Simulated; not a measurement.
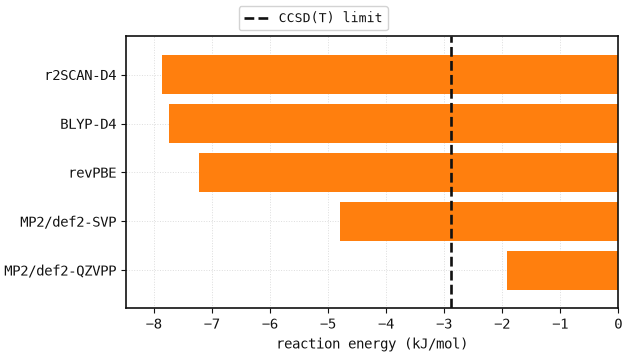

Electronic reaction energy of C₂H₈GaN (C[N](C)[GaH2]) + C₂H₆O (CCO) → C₂H₇GaO (CC[O][GaH2]) + C₂H₇N (CNC) (SMILES in brackets) at several levels (functionals in def2-TZVPP unless a basis is named), isolated molecules at PBE0-D4 triple-zeta geometries, minima by their frequencies, no zero-point or thermal terms. The line is frozen-core CCSD(T) at the basis limit (MP2 extrapolated from triple and quadruple zeta, plus CCSD(T) less MP2 in a smaller set). No dispersion term is added to revPBE. The distance of MP2/def2-SVP and MP2/def2-QZVPP to the limit includes basis error.

Which level comes closest to the line (CCSD(T) limit), and which misses most?

Closest MP2/def2-QZVPP (−1.9 kJ/mol), against −2.9 kJ/mol; farthest r2SCAN-D4 (−7.9 kJ/mol).

What range do the values span, the line included?

From −7.9 kJ/mol (r2SCAN-D4) to −1.9 kJ/mol (MP2/def2-QZVPP).

Caveats: no scalar relativity up to krypton; outer-core shells are correlated without core-valence functions, which makes the correlated values less sure; one conformer of each flexible molecule.
